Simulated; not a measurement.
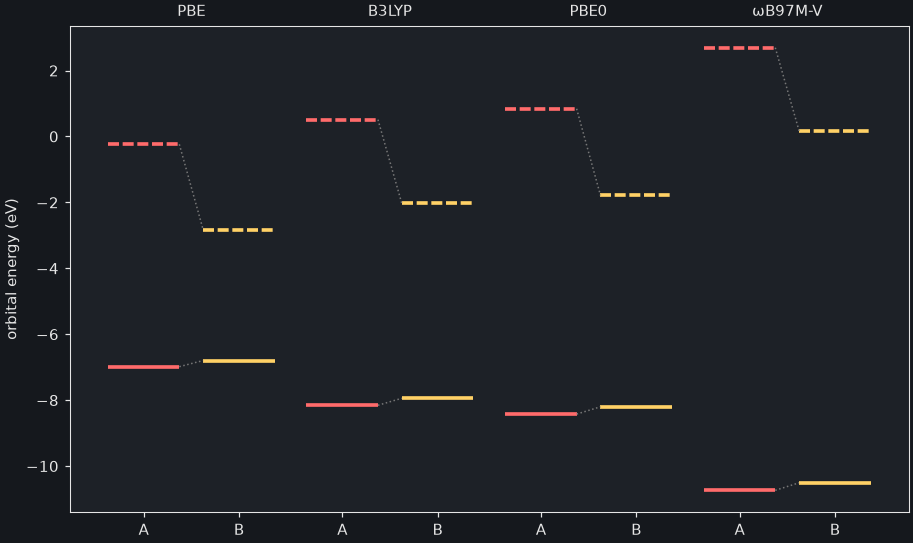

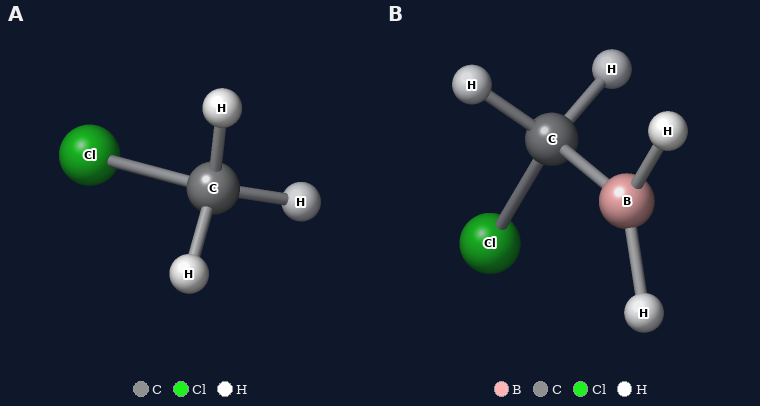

One change: A, CH₃Cl (SMILES CCl), becomes B, CH₄BCl (SMILES BCCl). H on C is replaced by BH₂. HOMO (solid) and LUMO (dashed) computed in def2-TZVPP at PBE0-D4/def2-TZVP geometries, both minima by their frequencies, gas phase. Empty levels above zero depend strongly on the basis.

Q: What does the change do to HOMO and LUMO?

A: PBE: the HOMO rises by 0.19 eV, the LUMO falls by 2.59 eV, and the separation goes from 6.75 to 3.97 eV. B3LYP: the HOMO rises by 0.21 eV, the LUMO falls by 2.54 eV, and the separation goes from 8.66 to 5.91 eV. PBE0: the HOMO rises by 0.22 eV, the LUMO falls by 2.63 eV, and the separation goes from 9.26 to 6.41 eV. ωB97M-V: the HOMO rises by 0.23 eV, the LUMO falls by 2.52 eV, and the separation goes from 13.43 to 10.67 eV.

Q: Do the functionals agree on the effect?

A: They agree on the direction for both levels; the HOMO shift lies between 0.19 and 0.23 eV and the LUMO shift between −2.63 and −2.52 eV, while the separations themselves differ by up to 6.7 eV between functionals.
